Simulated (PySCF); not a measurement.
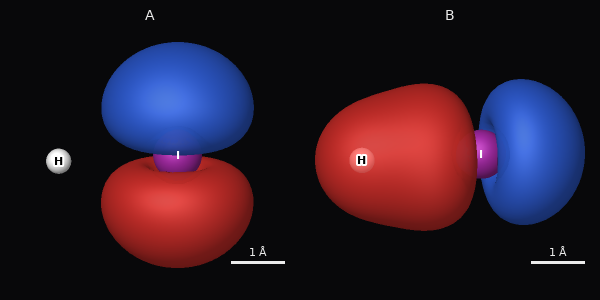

Figure. HI (charge −1, doublet). Two frontier β-spin orbitals, each drawn at the value that holds 80 % of its norm (blue and red are the two phases), in no order; of a degenerate pair one member is drawn.

Core potentials replace the inner electrons of I.

Computed with PBE0/aug-cc-pVDZ(-PP), non-relativistic Hamiltonian with scalar-relativistic core potentials where named, at a bond length of 2.336 Å (PySCF 2.14.0).

Question: Name the orbitals and rank them from lowest to highest energy.

Answer: Orbital B: σ, occupied in this spin, −2.32 eV; mainly on I (80 %).
Orbital A: π, occupied in this spin, −1.58 eV; almost wholly on I.
